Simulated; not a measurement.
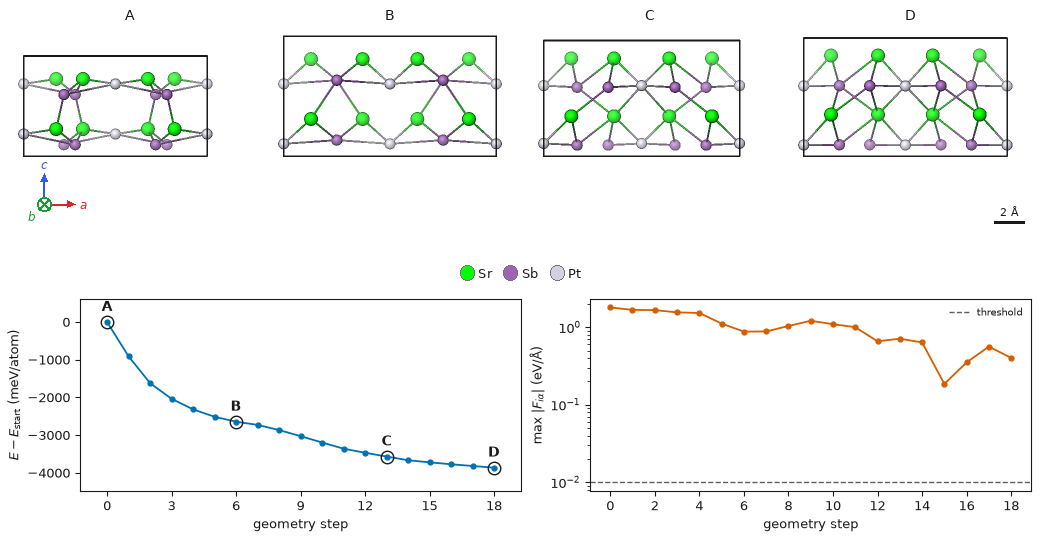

Frames of a relaxation of crystalline Sr2Sb2Pt (built on the Si2N2O-36 type type), marked on the history of the run. A ball-and-stick model of the conventional cell (2 times the calculation's cell), seen along the b axis. Lengths and directions refer to the drawn axes.

The calculation used DFT, PBEsol, plane waves, PAW. Settings: plane-wave cutoff 420 eV; k-point mesh 4 × 4 × 4; occupations fermi dirac; smearing width 0.03 eV; no spin polarisation; cell and atoms relaxed; force threshold 0.01 eV/Å; at most 120 steps.

Q: What happens along the run?

A: The run was cut off at its time limit before the relaxation converged, so the last structure is only a point on the way. The largest moves relative to the cell, 1.53 Å, are those of Sb atoms. By element the largest moves are Sb 1.53 Å, Sr 1.17 Å, Pt 1.10 Å. The volume changes by −3.8 %, with a 12.463 → 13.818 Å (+10.9 %), b 7.717 → 5.684 Å (−26.3 %), c 6.812 → 8.028 Å (+17.9 %). Among the contacts that change: Sb–Sr 6.203 → 3.849 Å, Sb–Sr 4.868 → 3.353 Å, Pt–Sr 4.688 → 3.180 Å, Pt–Sb 3.800 → 2.609 Å. New bonds form, among them: Pt–Sr (4.69 → 3.18 Å), Sb–Sr (4.53 → 3.65 Å), Sb–Sr (4.87 → 3.35 Å). Bond angles that change, for instance: Sr–Pt–Sr 151.5° → 71.9°, Sb–Sr–Sb 108.8° → 64.0°, Sr–Sb–Sr 123.6° → 80.4°. The space group stays Cmc2_1 (No. 36). The energy falls by 3862 meV per atom in 18 geometry steps. The largest force component goes from 1.8 to 0.4 eV/Å. The pressure goes from 35.69 to −0.38 GPa. From step 0 to 6: Pt atoms move most (1.18 Å), volume +60.1 %, energy −2644 meV per atom. From step 6 to 13: Sb atoms move most (1.10 Å), volume −25.3 %, energy −923 meV per atom. From step 13 to 18: Sr atoms move most (0.31 Å), volume −19.5 %, energy −296 meV per atom.

```csv
step,"E − E(0), meV/atom","largest force component, eV/Å","pressure, GPa","volume, Å³/atom"
0,0.00,1.7997,35.69,32.757
1,-911.39,1.6777,22.37,37.421
2,-1620.28,1.6643,12.91,42.678
3,-2037.37,1.5576,7.42,46.634
4,-2315.90,1.5293,3.46,49.497
5,-2512.02,1.1173,0.17,51.400
6,-2643.68,0.8783,-2.85,52.429
7,-2727.39,0.8830,-4.14,52.055
8,-2865.07,1.0382,-4.44,50.303
9,-3026.03,1.2115,-4.73,48.671
10,-3194.65,1.0967,-4.60,47.099
11,-3358.71,1.0021,-2.59,44.480
12,-3466.65,0.6593,-1.72,41.865
13,-3566.53,0.7113,-0.46,39.183
14,-3664.71,0.6380,-0.74,37.800
15,-3720.77,0.1856,-0.37,36.025
16,-3771.96,0.3526,-0.43,34.474
17,-3817.35,0.5631,0.14,32.840
18,-3862.12,0.4024,-0.38,31.525
```

Time and hardware: the PBEsol relaxation behind this (10 atoms in its input) was stopped at its time limit after 5.7 min of wall time on 4 threads of Arm Neoverse V1, with a peak memory of 1.2 GiB. The command was `dft run input.yaml --threads 4 --pin off --max-ram 4608MiB --backend cpu --events-out ev --progress --plain --runs-dir out`. The host was shared with other jobs. The program was a development build.
